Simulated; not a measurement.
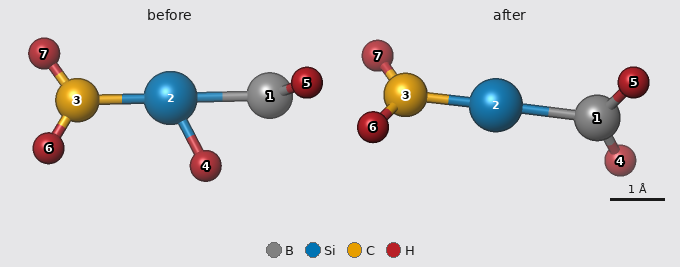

The structure of CH4BSi (multiplicity 2) before (left) and after (right) a relaxation, at one scale.

Style: ball-and-stick. Shown at a tilt.

The run was meant to prepare an end point of a later path (hydrogen shift) calculation, from a guessed geometry; whether the relaxed structure still is that end point isn't judged here.

Theory: UKS PBE0-D4/cc-pVDZ.

The input:
```yaml
crystal:
  periodic: [false, false, false]
  atoms:
    - { symbol: B, position_ang: [-1.45375, 0.49068, -0.96862] }
    - { symbol: Si, position_ang: [0.04458, -0.01473, 0.02794] }
    - { symbol: C, position_ang: [1.44925, -0.48834, 0.96414] }
    - { symbol: H, position_ang: [0.05925, -0.43713, -1.34864] }
    - { symbol: H, position_ang: [-1.49274, 1.54176, -1.50551] }
    - { symbol: H, position_ang: [2.28504, -1.02106, 0.53595] }
    - { symbol: H, position_ang: [1.54757, -0.27376, 2.01851] }
magnetization:
  spin_polarized: true
  initial_magnetization: 1
basis:
  gaussian: { orbitals: cc-pVDZ }
hamiltonian:
  xc: pbe0
  dispersion: d4
relax:
  f_tol: 0.02
  max_steps: 50
output:
  orbitals: {}
```

Run as
```bash
dft run input.yaml --threads 2 --pin off --max-ram 3072MiB --backend cpu --events-out ev --progress --plain --runs-dir out
```

Question: What changed between the two?

Answer: After 19 accepted moves (20 points after the start) the energy has fallen by 1.599 eV. The largest force component goes from 2.6 to 0.0071 eV/Å. The line search rejected the trial step at point 13 of the run, counted from 0. The largest move after the best rigid fit is that of H4, 1.63 Å. By element the largest moves are H 1.63 Å, B 0.57 Å, Si 0.36 Å, C 0.26 Å. Some distances before and after: Si2–H4 1.440 → 2.695 Å, B1–H4 1.815 → 1.203 Å, Si2–C3 1.753 → 1.703 Å, B1–Si2 1.869 → 1.915 Å. New bonds form: B1–H4 (1.82 → 1.20 Å). Bonds break: Si2–H4 (1.44 → 2.69 Å). Among the angles between lasting bonds that change: Si2–B1–H5 120.6° → 117.8°, H6–C3–H7 114.5° → 117.1°. Cost: 42 s on 2 threads of Arm Neoverse V1, with other jobs on the host, peak memory 0.15 GiB.
